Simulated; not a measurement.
# Sc(0001) / 5.5 Å vacuum / Zr(0001): current against voltage, part 2 of 2

Do two unlike metals across vacuum rectify? Test case: Sc(0001) / 5.5 Å vacuum / Zr(0001).

unnamed code; plane-wave DFT, LDA, PAW files; density and current solved under bias between two reservoirs (Landauer), atoms on ideal sites; PAW set soft_1.

So far: The structure; Under bias.

### 2. Under bias (continued)

The Hartree potential energy less that at 0 V, planar mean (0.8 V) oscillates, so the rows of the table below give means over windows of 5 Å about each position, cut where the curve ends. Its maxima inside the range that stand out by 2 % of the span (Å: eV): 5.7: 0.409, 25.5: 0.372, 28.1: 0.352, 31.1: 0.371, 35.3: -0.289, 37.5: -0.301. Its minima: 24.4: 0.353, 27.2: 0.334, 29.8: 0.294, 34.2: -0.330, 36.2: -0.344, 59.5: -0.416.

Hartree potential energy less that at 0 V, planar mean against z; means over each step:

| z (Å) | 0.8 V (eV) | -0.8 V (eV) | 1.6 V (eV) | -1.6 V (eV) |
| --- | --- | --- | --- | --- |
| 0 | 0.113 | -0.0940 | 0.228 | -0.166 |
| 5 | 0.360 | -0.345 | 0.721 | -0.668 |
| 10 | 0.394 | -0.380 | 0.788 | -0.740 |
| 15 | 0.388 | -0.373 | 0.778 | -0.731 |
| 20 | 0.370 | -0.355 | 0.753 | -0.706 |
| 25 | 0.358 | -0.344 | 0.727 | -0.692 |
| 30 | 0.309 | -0.193 | 0.666 | -0.578 |
| 35 | -0.274 | 0.0916 | -0.582 | 0.136 |
| 40 | -0.343 | 0.301 | -0.715 | 0.643 |
| 45 | -0.375 | 0.357 | -0.759 | 0.762 |
| 50 | -0.395 | 0.402 | -0.797 | 0.832 |
| 55 | -0.406 | 0.418 | -0.811 | 0.857 |
| 60 | -0.374 | 0.390 | -0.748 | 0.801 |
| 65 | -0.126 | 0.146 | -0.251 | 0.314 |

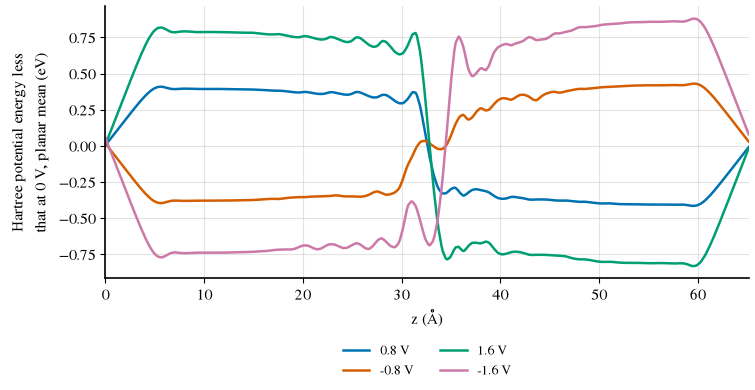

Hartree potential energy less that at 0 V, planar mean, plotted against z.

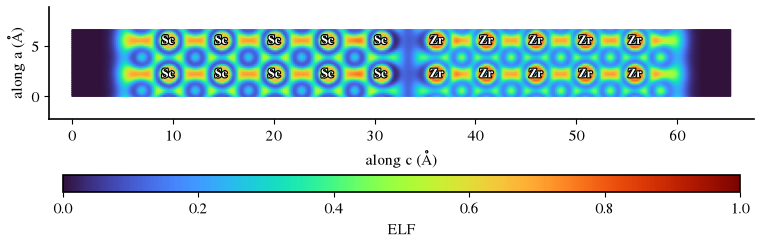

ELF in the ca plane at fractional y = 0.333, with atoms of Sc and Zr within 0.2 Å of it. It is the smooth field of the valence electrons, not physical close to the nuclei.

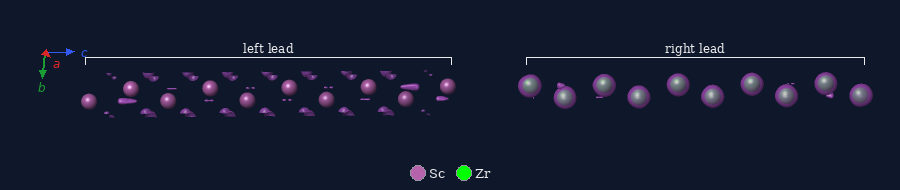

Surface of ELF = 0.72.

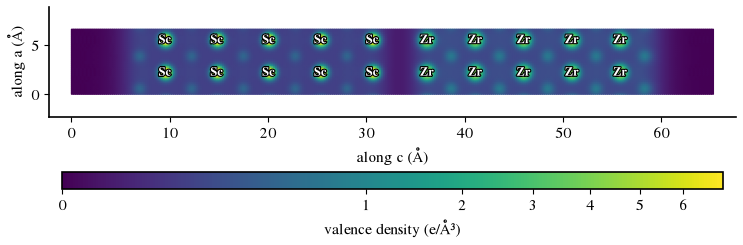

Valence density in the ca plane at fractional y = 0.333, with atoms of Sc and Zr within 0.2 Å of it. It is the smooth field of the valence electrons, not physical close to the nuclei. The colour scale is stretched toward low values.

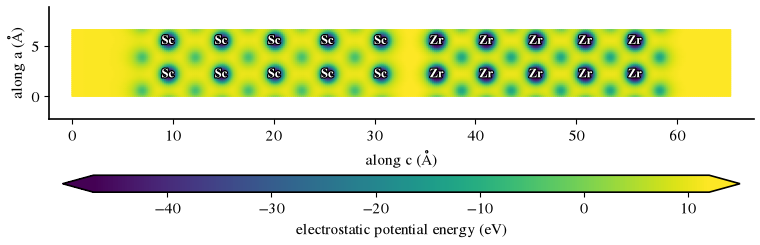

Electrostatic potential energy in the ca plane at fractional y = 0.333, with atoms of Sc and Zr within 0.2 Å of it. With pseudopotentials it is smooth inside the atoms' cores, unlike the true potential.

The biased cycles converged, and the potential of a lead differs from one period to the next by at most 129 meV, more than the few hundredths of an eV wanted.

By hand: at 1.6 V the transmission averages 0.0480 per spin between −V/2 and V/2, so I ≈ G0 T V = 7.748×10⁻⁵ S × 0.0480 × 1.6 V = 5.9e-6 A, against 5.8e-6 A from the program's sum.

### 3. Slope of the curve

This step: plane-wave DFT, LDA, PAW files; density and current solved under bias between two reservoirs (Landauer), differences of the sweep; PAW set soft_1.

dI/dV by differences against bias:

```csv
bias (V),dI/dV by differences (G0 a cell)
-1.200,0.0315
-0.400,0.107
0.400,0.0670
1.200,0.0265
```

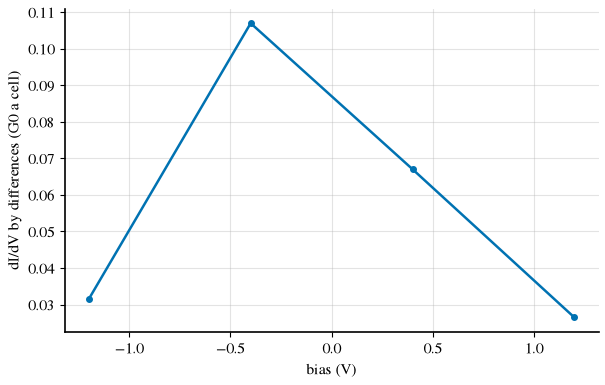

dI/dV by differences against bias.

Rectification, by row:

```csv
|V| (V),I(+V) / |I(-V)|
0.8,0.6266
1.6,0.6751
```

### 4. Summary of results

```json
{
  "conductance at 0 V": "1.8e13 S/m²",
  "current density at -1.6 V": "-9.05e13 A/m²",
  "current density at -0.8 V": "-6.99e13 A/m²",
  "current density at 0.8 V": "4.38e13 A/m²",
  "current density at 1.6 V": "6.11e13 A/m²",
  "voltage drop at 1.6 V": "1.49 V"
}
```

In words: The junction passes 6.1e13 A/m² at 1.6 V and has a conductance of 1.8e13 S/m² at 0 V. With 0.023 G0 per surface cell the junction is in the tunnelling regime. 93.2 % of the bias falls between the cuts in the two leads at 1.6 V, the rest at the reservoirs. From 0.8 to 1.6 V in size, I/V changes by a factor of 0.70 on the positive branch (sublinear) and 0.65 on the negative one (sublinear). The conductance at 0 V is 0.34 times I/V at 0.8 V: the window of that bias is wider than the energies solved at 0 V, so the cause isn't traced. At ±1.6 V the current is 1.5 times larger when the upper lead has the higher Fermi level, and the half mesh gives the same sense (1.4). The leads' potential fails to repeat by up to 129 meV, more than the few hundredths of an eV wanted. The program's estimate of what unresolved edges and levels may hide is 1.7 times the current at worst; it passes a fifth at -0.8 V, so those currents, and ratios taken from them, are uncertain by as much. On every other k-point the current differs by up to 14 % (at 1.6 V), so the mesh isn't converged. Zr(0001) is stretched by 2.4 % in plane to fit Sc(0001), at its own atomic volume.

Measured cost of a run of the study that this comes from (SCF and current under bias, LDA, ZrSc, 20 atoms, k-mesh 7×7×1, cutoff 420 eV): 33 min on 4 threads of Intel Xeon Platinum 8259CL at 2.50GHz (Skylake/Cascade Lake), shared host.

[Logs are printed without paths, hosts, clocks, repeated set-up lines and the standing remarks that a program may print on its own settings, such as how far it seeks lower states.]

[Hosts, paths, dates, database ids (printed as entryN), source tags and the programs' standing remarks are cut or masked in the printed files.]
